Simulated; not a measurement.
# C₃H₇B: what the fields show

```xyz
11

B    -0.2375   -0.4700   -1.7075
C     0.5077   -0.3630    1.3451
H     0.3099   -1.4758   -1.3578
H    -0.5910   -0.3913   -2.8490
C    -0.4891    0.6897   -0.7437
C    -0.1591    0.7070    0.5630
H    -0.1385   -0.6778    2.1716
H     1.4210    0.0258    1.8077
H     0.7572   -1.2325    0.7408
H    -0.9795    1.5886   -1.1134
H    -0.4013    1.5992    1.1430
```

The product side of a reaction path; geometry: PBE0-D4/def2-TZVP.

These are results of RKS PBE0-D4/def2-TZVPP, not measurements.

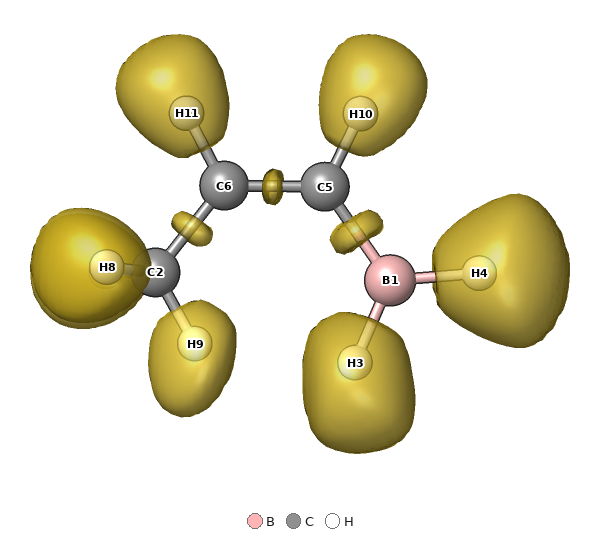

Figure 1. Isosurface of the electron localisation function at 0.9 (yellow), seen at a tilt. Core shells and regions of very low density are left out.

**Describe the localisation domains.**

At this value the surface marks out one region between bonded B–C atoms (shared pairs), two regions between bonded C–C atoms (shared pairs) and seven regions around hydrogen nuclei. Along the contacts the grid gives the following. C–C (1.35 Å): the ELF peaks at about 0.95 between the atoms, as expected for localised, covalent bonding. C–B (1.53 Å): the ELF peaks at about 0.95 between the atoms (a covalent bond).

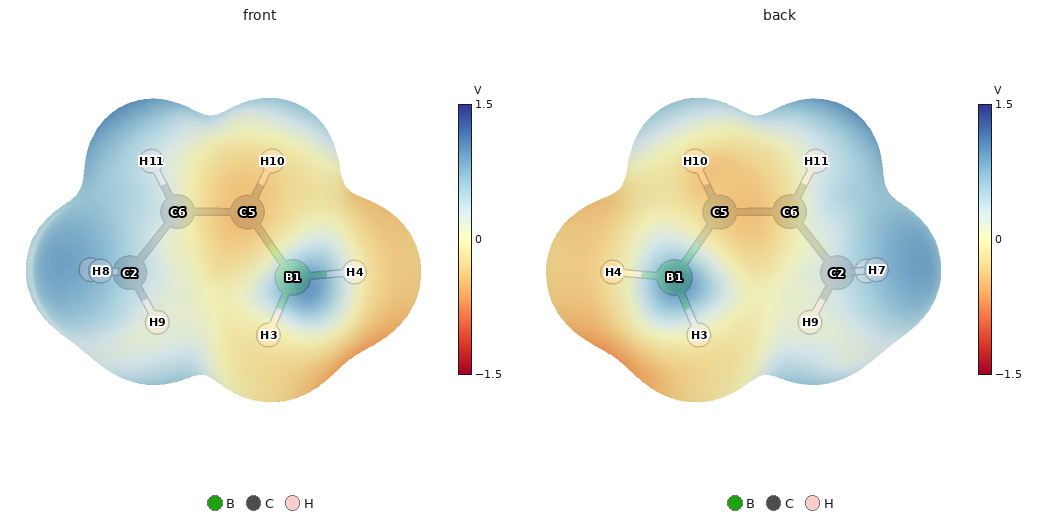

Figure 2. The molecular electrostatic potential painted on the density surface at 0.002 e/bohr³, seen from the front and from behind; red is negative and blue positive.

**Which sites attract a positive test charge, and which a negative one?**

A positive charge is drawn to the negative regions and a negative charge to the positive ones. The most negative region (about −0.6 V) lies over H4, the most positive (about +1.0 V) over B1 and H11.

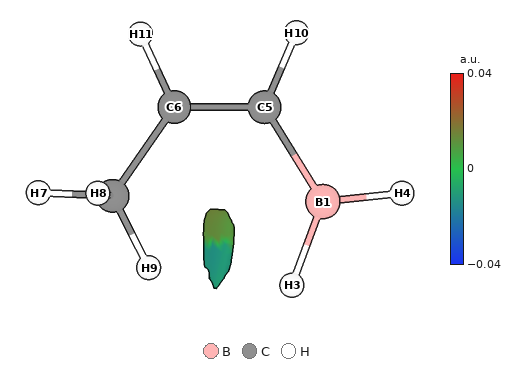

Figure 3. Non-covalent interaction (NCI) plot: the surface where the reduced density gradient is 0.5, for densities under 0.05 a.u., coloured by sign(λ₂)ρ; seen at a tilt.

**Which non-covalent interactions does the plot reveal?**

Between H3 and B1 on one side and H9 and C2 on the other: a weak contact, attractive (blue-green) on one side and crowded (olive to red) on the other.

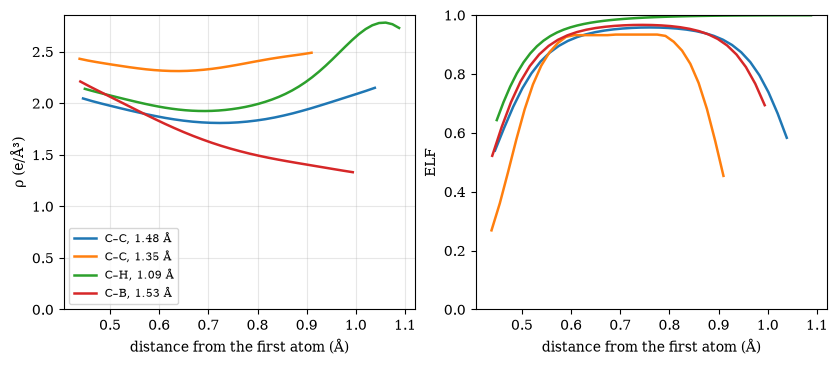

Figure 4. Electron density and electron localisation function along straight lines between neighbouring atoms. The curves leave out the atomic cores.

**What kind of bonding do the profiles show?**

C–C (1.48 Å): ρ at the midpoint is about 1.8 e/Å³; the ELF peaks at about 0.95 between the atoms (localised, covalent bonding).
C–C (1.35 Å): ρ is about 2.3 e/Å³ halfway; the ELF peaks at about 0.95 between the atoms, as expected for localised, covalent bonding.
C–H (1.09 Å): the density is about 2 e/Å³ at the midpoint; the ELF climbs to about 1 towards the hydrogen, as it does in any bond to H: a covalent bond by its length.
C–B (1.53 Å): ρ is about 1.5 e/Å³ halfway; the ELF peaks at about 0.95 between the atoms (localised, covalent bonding).

Cost: the PBE0-D4/def2-TZVPP run behind this (11 atoms in its input) took 2.2 s on 4 threads of AMD EPYC 7R43. Command: `dft run in.yaml --threads 4 --pin off --events-out ev --progress --plain --max-ram 9574MiB`. The host was shared with other jobs. The program was a development build.
